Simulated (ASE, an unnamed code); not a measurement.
# Electronic structure of random rutile alloy of IrO2 and SiO2 (96 atoms)

Wanted: forces, charges and levels of random rutile alloy of IrO2 and SiO2 (96 atoms).

Main program and level: unnamed code; Kohn-Sham DFT, PBE, PAW (set soft_2), plane waves.

### 1. Starting point

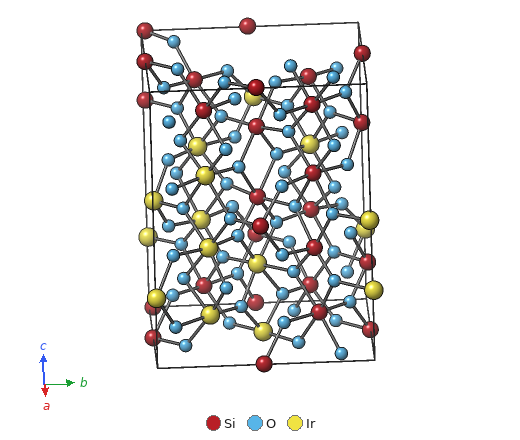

The cell as given, slightly off an axis (silicon red, oxygen blue, iridium yellow). Bonds to atoms that aren't drawn are left out. Some periodic images of atoms are drawn too.

The cell holds 96 atoms: 20 Si, 64 O and 12 Ir. Cell: a = 8.597 Å, b = 8.597 Å, c = 11.394 Å, α = 90.0°, β = 90.0°, γ = 90.0°. It derives from IrO2 (rutile) and SiO2, repeated 2×2×4. Rutile IrO2, 2 x 2 x 4 conventional cells, 20 of 32 Ir sites given to Si at random (x = 0.625), lattice by Vegard's rule (cell 4.299, 4.299, 2.848, 90, 90, 90); every coordinate displaced by a Gaussian of 0.07 Å.

What the set-up can't give: The host structure and its lattice constant were typed by rule, without a check against the phase diagram. The main run has no spin polarisation, so moments on Ir can't form in it, and no Hubbard term. Spin–orbit coupling is left out, which matters for the levels of the heavy elements.

### 2. Plane-wave single point

The electrons are solved once, with the atoms held.

Contents of input.yaml:

```yaml
crystal:
  lattice:
    - [8.5972, 0.0, 0.0]
    - [0.0, 8.5972, 0.0]
    - [0.0, 0.0, 11.3936]
  atoms:
    - { symbol: Si, position: [0.01719, 0.01725, 0.00296] }
    - { symbol: Si, position: [0.24926, 0.24691, 0.12539] }
    - { symbol: O, position: [0.14603, 0.14441, 0.98833] }
    - { symbol: O, position: [0.33607, 0.35739, 0.00614] }
    - { symbol: O, position: [0.10532, 0.40743, 0.1324] }
    - { symbol: O, position: [0.40604, 0.09796, 0.12981] }
    - { symbol: Ir, position: [0.00011, 0.00461, 0.25328] }
    - { symbol: Ir, position: [0.25423, 0.24253, 0.36568] }
    - { symbol: O, position: [0.15073, 0.15141, 0.25651] }
    - { symbol: O, position: [0.33448, 0.3353, 0.24574] }
    - { symbol: O, position: [0.08282, 0.39352, 0.36992] }
    - { symbol: O, position: [0.40767, 0.08785, 0.38141] }
    - { symbol: Ir, position: [0.98752, 0.9949, 0.50409] }
    - { symbol: Ir, position: [0.25513, 0.23625, 0.6303] }
    - { symbol: O, position: [0.14019, 0.13953, 0.5115] }
    - { symbol: O, position: [0.34552, 0.36356, 0.51181] }
    - { symbol: O, position: [0.08651, 0.41414, 0.62249] }
    - { symbol: O, position: [0.40044, 0.09557, 0.6185] }
    - { symbol: Si, position: [0.01131, 0.00894, 0.75088] }
    - { symbol: Si, position: [0.25787, 0.23022, 0.87309] }
    - { symbol: O, position: [0.15096, 0.15141, 0.74899] }
    - { symbol: O, position: [0.3373, 0.34666, 0.75523] }
    - { symbol: O, position: [0.10348, 0.38788, 0.86619] }
    - { symbol: O, position: [0.40675, 0.08402, 0.88198] }
    - { symbol: Si, position: [0.99542, 0.49066, 0.00097] }
    - { symbol: Si, position: [0.26301, 0.73461, 0.11716] }
    - { symbol: O, position: [0.15821, 0.66155, 0.00362] }
    - { symbol: O, position: [0.35145, 0.84604, 0.00416] }
    - { symbol: O, position: [0.08505, 0.91317, 0.11845] }
    - { symbol: O, position: [0.41054, 0.60271, 0.12136] }
    - { symbol: Si, position: [0.01098, 0.50009, 0.25272] }
    - { symbol: Si, position: [0.24992, 0.74933, 0.38664] }
    - { symbol: O, position: [0.14186, 0.6486, 0.24762] }
    - { symbol: O, position: [0.35193, 0.84696, 0.25211] }
    - { symbol: O, position: [0.09957, 0.89672, 0.36868] }
    - { symbol: O, position: [0.39445, 0.58495, 0.37744] }
    - { symbol: Si, position: [0.98904, 0.49226, 0.49806] }
    - { symbol: Ir, position: [0.25582, 0.75287, 0.62335] }
    - { symbol: O, position: [0.15289, 0.6361, 0.50446] }
    - { symbol: O, position: [0.35015, 0.85813, 0.48655] }
    - { symbol: O, position: [0.1071, 0.90706, 0.62829] }
    - { symbol: O, position: [0.41943, 0.59436, 0.62971] }
    - { symbol: Ir, position: [0.0088, 0.50807, 0.74878] }
    - { symbol: Si, position: [0.24834, 0.75506, 0.86734] }
    - { symbol: O, position: [0.14822, 0.65873, 0.74269] }
    - { symbol: O, position: [0.33529, 0.84733, 0.75465] }
    - { symbol: O, position: [0.09865, 0.89111, 0.85967] }
    - { symbol: O, position: [0.4103, 0.59757, 0.88713] }
    - { symbol: Si, position: [0.49781, 0.99853, 0.99926] }
    - { symbol: Ir, position: [0.75191, 0.25732, 0.1308] }
    - { symbol: O, position: [0.65414, 0.14257, 0.00168] }
    - { symbol: O, position: [0.84439, 0.3504, 0.99016] }
    - { symbol: O, position: [0.5888, 0.40509, 0.12075] }
    - { symbol: O, position: [0.9042, 0.09196, 0.12548] }
    - { symbol: Si, position: [0.5066, 0.99522, 0.24559] }
    - { symbol: Ir, position: [0.75209, 0.25821, 0.37348] }
    - { symbol: O, position: [0.66671, 0.14287, 0.24732] }
    - { symbol: O, position: [0.84888, 0.33155, 0.24776] }
    - { symbol: O, position: [0.58894, 0.39926, 0.37736] }
    - { symbol: O, position: [0.90046, 0.09089, 0.38356] }
    - { symbol: Ir, position: [0.49743, 0.02012, 0.49436] }
    - { symbol: Ir, position: [0.75059, 0.25326, 0.63492] }
    - { symbol: O, position: [0.64207, 0.14979, 0.49529] }
    - { symbol: O, position: [0.85266, 0.36003, 0.49864] }
    - { symbol: O, position: [0.61201, 0.41186, 0.63062] }
    - { symbol: O, position: [0.88924, 0.09398, 0.62175] }
    - { symbol: Si, position: [0.5079, 0.98666, 0.75128] }
    - { symbol: Si, position: [0.73997, 0.25411, 0.86813] }
    - { symbol: O, position: [0.65672, 0.14588, 0.74393] }
    - { symbol: O, position: [0.84885, 0.34762, 0.74864] }
    - { symbol: O, position: [0.60991, 0.40311, 0.87717] }
    - { symbol: O, position: [0.90695, 0.08853, 0.86829] }
    - { symbol: Ir, position: [0.4942, 0.50618, 0.00597] }
    - { symbol: Si, position: [0.7578, 0.75814, 0.12761] }
    - { symbol: O, position: [0.66243, 0.66244, 0.99994] }
    - { symbol: O, position: [0.85495, 0.85153, 0.9966] }
    - { symbol: O, position: [0.59014, 0.90586, 0.12356] }
    - { symbol: O, position: [0.90075, 0.5907, 0.12685] }
    [... 12 atom lines left out ...]
    - { symbol: Si, position: [0.48873, 0.50268, 0.74693] }
    - { symbol: Si, position: [0.74805, 0.75303, 0.87719] }
    - { symbol: O, position: [0.64937, 0.64495, 0.76037] }
    - { symbol: O, position: [0.84331, 0.84626, 0.74705] }
    - { symbol: O, position: [0.61069, 0.91303, 0.88595] }
    - { symbol: O, position: [0.91502, 0.59934, 0.8818] }
kpoints:
  mp_grid: { grid: [2, 2, 1] }
hamiltonian:
  xc: pbe
scf:
  occupations: { method: gaussian, width: 0.05 }
output:
  forces: true
  stress: true
  populations: true
  dos:
    method: { smearing: { sigma: 0.1 } }
    de: 0.1
    projected: { site_lists: { Ir: [Ir], O: [O], Si: [Si] } }
  eigenvalues: true
  write_density: true
  write_potential: true
  volumetric_format: npy
```

On the command line:

```bash
> dft run input.yaml --threads 8 --pin off --max-ram 15872MiB --backend cpu --events-out ev --progress --plain --runs-dir out
```

Numbers of over 12 decimals in the logs are rounded to 6 here.

What it wrote:

```text
Engine: dft, aarch64-unknown-linux-gnu
Pseudopotentials: kind: paw
Pseudopotential: Si, paw, valence charge 4, recommended cutoff 420 eV (normal), Si.paw
Pseudopotential: O, paw, valence charge 6, recommended cutoff 420 eV (normal), O.paw
Pseudopotential: Ir, paw, valence charge 17, recommended cutoff 420 eV (normal), Ir.paw
[... 5 lines on functional and potentials left out ...]
Crystal: 96 atoms, lattice volume = 842.122 Å³
Basis set: ecut = 420 eV, 16479 PW (Γ), exchange–correlation on 120×120×160 points (8 copies of the dense FFT grid, shifted against one another)
Bands: 430, of which v1, the nominal top of the filled ones, is band 334 counted from 1 (333 counted from 0)
Symmetry: 1 space group operations
Space group: P1 (ITA 1), of the structure as read, at distance tolerance 9.4e-5 Å
k-points: 4
[... 7 lines on functional and potentials left out ...]
Initial density: superposition of atomic densities (neutral atoms: chi_scale 0, normalization atom), corrected by the library's trained network
Initial wavefunctions: pseudopotential atomic-orbital guess
Functional: x = pbe(κ = 0.804, μ = 0.219515), c = pbe(β = 0.066725)
SCF iter   1: F=—  HF=-192235.731429 eV  |F-HF|=—  |Δ(HF+E_count)|=         —  Δρ=1.79e-2  dr2=6.52e0  ethr=1.77e-3  ⟨swp⟩=6.0  Hψ=7142  notcnv=0  defer=91
preconditioner: auto → Kerker (q_TF=auto, 2.625 Å⁻¹)  [metal: Δε(μ)=0.020 eV  Ē_g=15.424 eV  σ=0.050 eV  W_gap=0.22  n_scr=244 (ndim 8)  ℏωp=30.6 eV  f_vac=0.000  D(μ)=21.09/eV (n_scr^D=126)]
SCF iter   2: F=—  HF=-192235.376894 eV  |F-HF|=—  |Δ(HF+E_count)|=   3.55e-1  Δρ=7.23e-3  dr2=1.62e0  ethr=9.75e-4  ⟨swp⟩=1.8  Hψ=1986  notcnv=0  defer=168
SCF iter   3: F=—  HF=-192235.266839 eV  |F-HF|=—  |Δ(HF+E_count)|=   1.10e-1  Δρ=3.44e-3  dr2=2.45e-1  ethr=2.43e-4  ⟨swp⟩=2.0  Hψ=1380  notcnv=0  defer=360
SCF iter   4: F=—  HF=-192235.242224 eV  |F-HF|=—  |Δ(HF+E_count)|=   2.46e-2  Δρ=1.59e-3  dr2=1.30e-1  ethr=3.66e-5  ⟨swp⟩=1.2  Hψ=1361  notcnv=0  defer=360
SCF iter   5: F=—  HF=-192235.230837 eV  |F-HF|=—  |Δ(HF+E_count)|=   1.14e-2  Δρ=7.33e-4  dr2=2.62e-2  ethr=1.94e-5  ⟨swp⟩=1.0  Hψ=1360  notcnv=0  defer=360
SCF iter   6: F=—  HF=-192235.227443 eV  |F-HF|=—  |Δ(HF+E_count)|=   3.39e-3  Δρ=4.01e-4  dr2=8.47e-3  ethr=3.92e-6  ⟨swp⟩=2.0  Hψ=2160  notcnv=0  defer=360
SCF iter   7: F=—  HF=-192235.226247 eV  |F-HF|=—  |Δ(HF+E_count)|=   1.20e-3  Δρ=2.82e-4  dr2=2.35e-3  ethr=1.27e-6  ⟨swp⟩=3.0  Hψ=2244  notcnv=0  defer=360
SCF iter   8: F=—  HF=-192235.225894 eV  |F-HF|=—  |Δ(HF+E_count)|=   3.53e-4  Δρ=1.62e-4  dr2=7.73e-4  ethr=3.52e-7  ⟨swp⟩=2.5  Hψ=2164  notcnv=0  defer=360
SCF iter   9: F=—  HF=-192235.225805 eV  |F-HF|=—  |Δ(HF+E_count)|=   8.97e-5  Δρ=7.81e-5  dr2=1.77e-4  ethr=1.16e-7  ⟨swp⟩=3.0  Hψ=2216  notcnv=0  defer=360
SCF iter  10: F=—  HF=-192235.225781 eV  |F-HF|=—  |Δ(HF+E_count)|=   2.32e-5  Δρ=3.94e-5  dr2=4.22e-5  ethr=2.65e-8  ⟨swp⟩=3.0  Hψ=2236  notcnv=0  defer=360
SCF iter  11: F=—  HF=-192235.224876 eV  |F-HF|=—  |Δ(HF+E_count)|=   9.05e-4  Δρ=1.89e-5  dr2=1.15e-5  ethr=6.32e-9  ⟨swp⟩=3.0  Hψ=2662  notcnv=0  defer=360
SCF iter  12: F=—  HF=-192235.224875 eV  |F-HF|=—  |Δ(HF+E_count)|=   1.46e-6  Δρ=9.80e-6  dr2=2.57e-6  ethr=1.72e-9  ⟨swp⟩=3.0  Hψ=2254  notcnv=0  defer=360
SCF iter  13: F=—  HF=-192235.224875 eV  |F-HF|=—  |Δ(HF+E_count)|=   3.34e-7  Δρ=5.79e-6  dr2=7.51e-7  ethr=3.84e-10  ⟨swp⟩=3.0  Hψ=2492  notcnv=0  defer=360
SCF iter  14: F=—  HF=-192235.224875 eV  |F-HF|=—  |Δ(HF+E_count)|=   8.65e-8  Δρ=2.93e-6  dr2=2.85e-7  ethr=1.12e-10  ⟨swp⟩=2.2  Hψ=2200  notcnv=0  defer=360
SCF iter  15: F=-192235.224874 eV  HF=-192235.224875 eV  |F-HF|=7.25e-8  |Δ(HF+E_count)|=   3.66e-8  Δρ=1.28e-6  dr2=8.00e-8  ethr=1.50e-11  ⟨swp⟩=15.8  Hψ=13644  notcnv=0
SCF 1 converged in 15 iterations: F = -192235.224874 eV  dr2 = 8.00e-8
  greatest PAW one-centre occupation: 1.001 electrons in one spin orbital (limit 2), on the Ir atom at site 60 (counted from 0), in its partial waves of l = 1
SCF converged after 15 iterations
Free energy (F): -192235.224874 eV
Harris-Foulkes:  -192235.224875 eV  (|F-HF|=7.25e-8)
Internal energy: -192235.185607 eV  (E = F + TS)
E sigma→0 (E₀):  -192235.205241 eV
Entropy (-TS):   -0.039267 eV (-0.409 meV/atom)
Fermi energy:    13.729708 eV
--- Per-component energies (eV) ---
  E_band       = -2064.497132
  E_kinetic    = 19923.033057
  E_local      = -50482.488591  (includes V_loc(G=0)·N_el)
  E_nonlocal   = 4432.221457
  E_hartree    = 19951.195533
  E_xc         = -9100.635557
  E_vxc        = -10652.204555  (∫ρ·V_xc dr)
  E_paw        = -131113.173749  (= ΣΔE_a)
  E_vpaw       = -5187.623189  (= ΣTr[D̂ρ^β])
  E_aug_tail   = 0.162186  (compensation charges beyond the density's cutoff)
  E_ewald      = -45845.499943
  E_smearing   = -0.039267  (= −TS)
  E_closure    = -0.000000  (closes the sum)
  Σ components = -192235.224874   (vs F -192235.224874, Δ=0.00e0)
--- Forces (eV/Å), atoms counted from 1 ---
  atom   1  Si    -5.89436452    -5.13773719    -1.59906517
  atom   2  Si     0.41791301     0.83266616    -1.26733736
  atom   3  O      4.39052201     3.81810971     0.99658850
  atom   4  O     -3.33710540    -5.11997409    -0.50119106
  atom   5  O     -1.07051599    -1.33608823    -1.68170513
  atom   6  O     -1.07981478     0.57212957    -0.99338582
  atom   7  Ir    -1.44909137    -2.23080892    -1.78799546
  atom   8  Ir    -1.80993010     0.80857643    16.36856926
  atom   9  O     -1.08667412    -1.00305920    -8.68161367
  atom  10  O      3.46822327     3.39196438    -6.92759983
  atom  11  O     -0.15576626     1.36486372     0.19482560
  atom  12  O     -6.67828273     6.28140935   -15.19546845
  atom  13  Ir     3.80217064    -4.09852496     0.42600656
  atom  14  Ir    -3.73705430     7.30533833    -5.04487984
[...]
atom  95  O     -1.40946888    -0.94972352    -2.57663295
  atom  96  O     -1.62293692     1.52521105     2.91242208
  max |Σ_I F_I| component: 5.55e-5 eV/Å
--- Stress (GPa, compression-positive) ---
       28.207696       1.056798       1.284565
        1.056797      28.633120      -1.187465
        1.284565      -1.187465      43.451786
  P = ⅓ Tr σ = 33.4309 GPa (334.309 kbar)
--- Band table (eV) ---
  k-point 0: bands = ["-80.8924", "-80.2448", "-79.9935", "-79.9612", [... 414 levels ...], "23.0611", "23.0854", "23.2154", "23.2461", "23.3058", "23.3193", "23.3788", "23.3953", "23.4874", "23.5477", "23.6400", "23.6603"]
[...]
--- Löwdin populations: 96 sites ---
  site symbol       q [e]
     0     Si      2.4027
     1     Si      2.4928
     2      O      6.7036
[...]
95      O      6.6914
  spilling = 0.008150 (of n_electrons = 668.000000)
```

Wall time 39 s (8 threads of Arm Neoverse V2, shared host); peak memory 6.2 GiB.

Read from the output:

```yaml
free_energy: -192235.2249 eV
free_energy_per_atom: -2002.4503 eV/atom
scf_cycles: 15
pressure: 33.43 GPa
r_m_s_force_component: 3.627 eV/Å
longest_force: 17.75 eV/Å
fermi_energy: 13.73 eV
levels_partly_filled_by_over_2_per_cent: 10
spilling_of_the_projection: 0.00815
```

Neighbours are counted within 2.16 Å (O-Si), 2.48 Å (O-Ir).

Length of the force by element and coordination:

```csv
element,coordination,atoms,mean length of the force (eV/Å),spread,least,most
Ir,all,12,9.58,4.89,3.21,17.7
O,all,64,4.76,3.33,0.422,17.7
O,2,1,5.13,0,5.13,5.13
O,3,63,4.75,3.35,0.422,17.7
Si,all,20,2.98,1.82,0.977,7.98
Si,5,1,3.35,0,3.35,3.35
Si,6,19,2.96,1.86,0.977,7.98
```

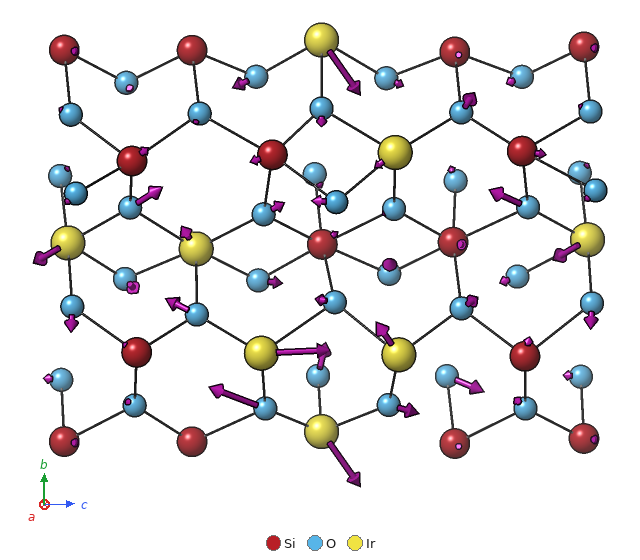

Forces as arrows; the longest in the cell is 17.7 eV/Å. Drawn is a slice 4 Å thick, seen along the normal of the bc plane.

Löwdin charges by element and coordination (they lack the spilled electrons, 0.057 e an atom on average):

```csv
element,coordination,atoms,mean charge (e),spread,least,most
Ir,all,12,1.48,0.0851,1.37,1.69
O,all,64,-0.677,0.0553,-0.746,-0.532
O,2,1,-0.709,0,-0.709,-0.709
O,3,63,-0.676,0.0556,-0.746,-0.532
Si,all,20,1.55,0.0355,1.49,1.61
Si,5,1,1.57,0,1.57,1.57
Si,6,19,1.55,0.0361,1.49,1.61
```

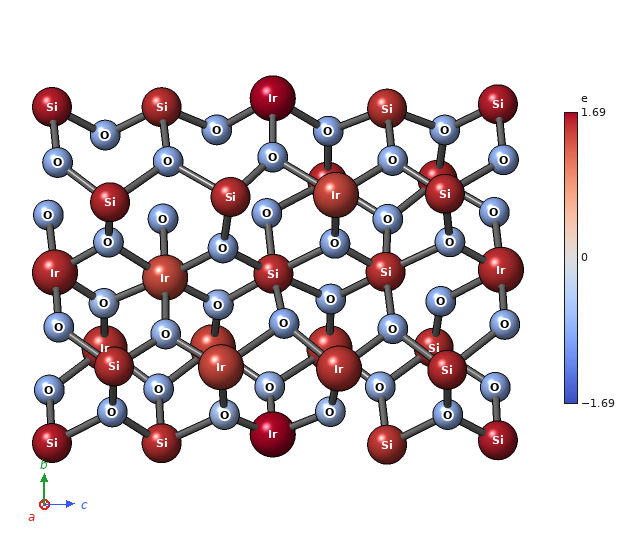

Atoms coloured by Löwdin charge. Drawn is a slice 4 Å thick, seen along the normal of the bc plane.

States in the cell by windows of 1 eV, zero at the Fermi level; the larger projections on atomic orbitals stand beside the total:

```csv
from (eV),to (eV),total,O p,Ir d,Si p
-14,-13,0.0,0.0,0.0,0.0
-13,-12,3.1,1.9,0.3,0.1
-12,-11,19.4,11.8,3.0,0.7
-11,-10,28.9,18.0,5.6,1.4
-10,-9,37.2,24.3,7.0,2.7
-9,-8,40.6,28.2,6.0,3.4
-8,-7,43.7,32.1,5.4,3.4
-7,-6,46.6,36.6,4.5,3.1
-6,-5,51.2,43.0,4.0,2.0
-5,-4,52.5,46.0,3.5,1.1
-4,-3,43.8,39.5,2.7,0.4
-3,-2,23.9,17.4,5.5,0.2
-2,-1,30.1,9.7,18.8,0.4
-1,0,23.6,9.2,13.3,0.3
0,1,11.3,4.7,6.2,0.1
1,2,0.0,0.0,0.0,0.0
2,3,9.7,1.9,3.8,0.4
3,4,22.9,5.6,8.6,1.3
4,5,25.8,7.6,7.3,2.2
```

Between -26 and -14 eV lie 128 more states.

The stored curve holds about 573 of the 668 electrons; the rest, give or take the few that broadening carries across the Fermi level, lie in deeper levels below its range.

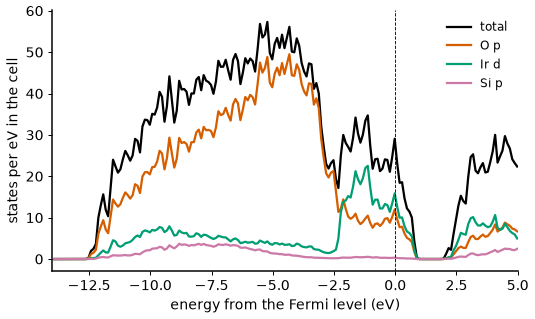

Total and projected density of states, with the broadening of the input.

The levels nearest the highest filled one (over half full), pooled over k-points and spins:

```csv
level less the highest filled one (eV),occupation
-0.06,1.96
-0.0548,1.94
-0.032,1.79
-0.0306,1.77
-0.0195,1.63
0,1.27
0.0291,0.629
0.0302,0.607
0.0489,0.298
0.0733,0.083
0.0939,0.021
0.0981,0.015
```

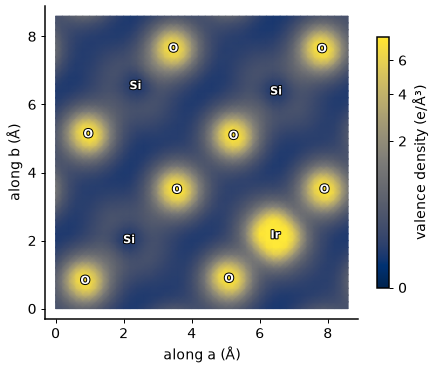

Valence density in the ab plane at fractional z = 0.001, with atoms of Si and O and Ir within 0.2 Å of it. It is the smooth field of the valence electrons, not physical close to the nuclei. The map starts off the cell's origin, so that atoms lie inside it. The colour scale is stretched toward low values.

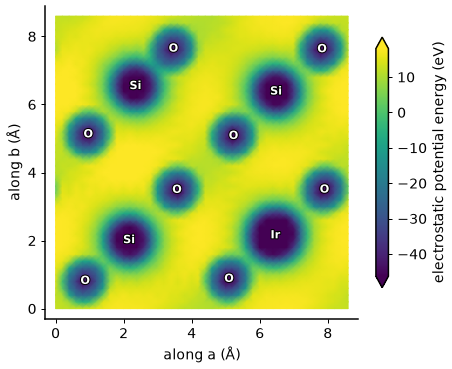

Electrostatic potential energy in the ab plane at fractional z = 0.001, with atoms of Si and O and Ir within 0.2 Å of it. With pseudopotentials it is smooth inside the atoms' cores, unlike the true potential. The map starts off the cell's origin, so that atoms lie inside it.

Mean Löwdin charges: Ir +1.48, O -0.68, Si +1.55 e (they miss 0.81 % of the electrons, so they add up to more than the cell's charge). Within 0.4 eV of the Fermi level the largest share is Ir d (55 % of the projected weight).

(Part 1 of 2 ends here.)

[Logs are printed without paths, hosts, clocks, repeated set-up lines and the standing remarks that a program may print on its own settings, such as how far it seeks lower states.]

[Hosts, paths, dates, database ids (printed as entryN), source tags and the programs' standing remarks are cut or masked in the printed files.]
